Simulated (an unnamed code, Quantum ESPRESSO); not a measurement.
# black arsenene, 2 layers, AB stacking: the dipole at a withheld member of a series

How the rows were computed: Quantum ESPRESSO 7.5, PBE, GBRV ultrasoft. Cell and atoms are relaxed without a field with a D3(BJ) correction and then held. Sawtooth field with dipole correction, 17 Å of vacuum in the starting cell, Fermi-Dirac smearing of 0.002 Ry; bands along a path at each field. The series steps the field along the normal.

```
field along the normal  dipole (e Å)
                 0 V/Å         0.000
              0.05 V/Å         0.046
               0.1 V/Å         0.092
               0.2 V/Å         0.184
               0.3 V/Å         0.277
```

One more run was made and is withheld. What is the dipole at 0.4 V/Å?

**Fit.** The rows at 0.2 V/Å and 0.3 V/Å give a slope of (0.277 − (0.184))/(0.3 − (0.2)) = 0.93, so a straight line gives 0.370 e Å. A parabola through these and the row at 0.1 V/Å gives 0.371 e Å.

**The withheld run.** 0.370 e Å. The line misses by 0.000 and the parabola by +0.001 e Å. Both misses are under 5 % of the step from the nearer row.

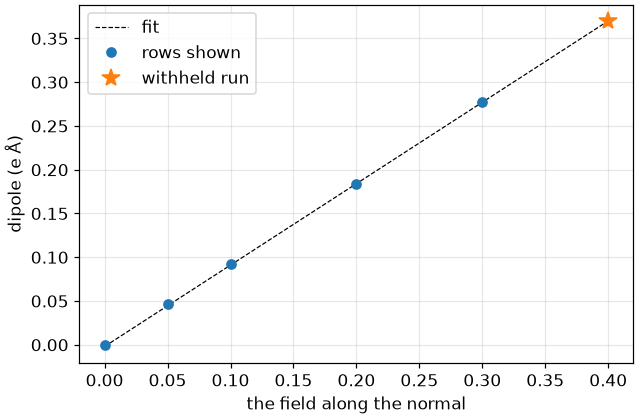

The rows shown, the fit and the withheld run.

**Limits.** Ions are held; semilocal gaps are too small; in strong fields empty levels can belong to the vacuum; one stacking. Members without a usable value, or on the other side of zero field or charge, are not listed.

Measured cost of this study's runs, whether or not they are used above (PBE, As, 8 atoms), all on 4 MPI ranks of Arm Neoverse V1, shared host:

| program | run | k-mesh | cutoff | runs | wall time |
| --- | --- | --- | --- | --- | --- |
| Quantum ESPRESSO's pw.x | SCF | 6×8×1 | 40 Ry | 11 | 80 s to 2.7 min each |
| Quantum ESPRESSO's pp.x | post-processing | – | – | 11 | 0.97 to 1 s each |
| Quantum ESPRESSO's pw.x | bands at fixed density | – | 40 Ry | 11 | 88 to 96 s each |

Each time is that of one step. Some steps read the files of earlier runs, which need not all be listed here.

[Logs are printed without paths, hosts, clocks, repeated set-up lines and the standing remarks that a program may print on its own settings, such as how far it seeks lower states.]
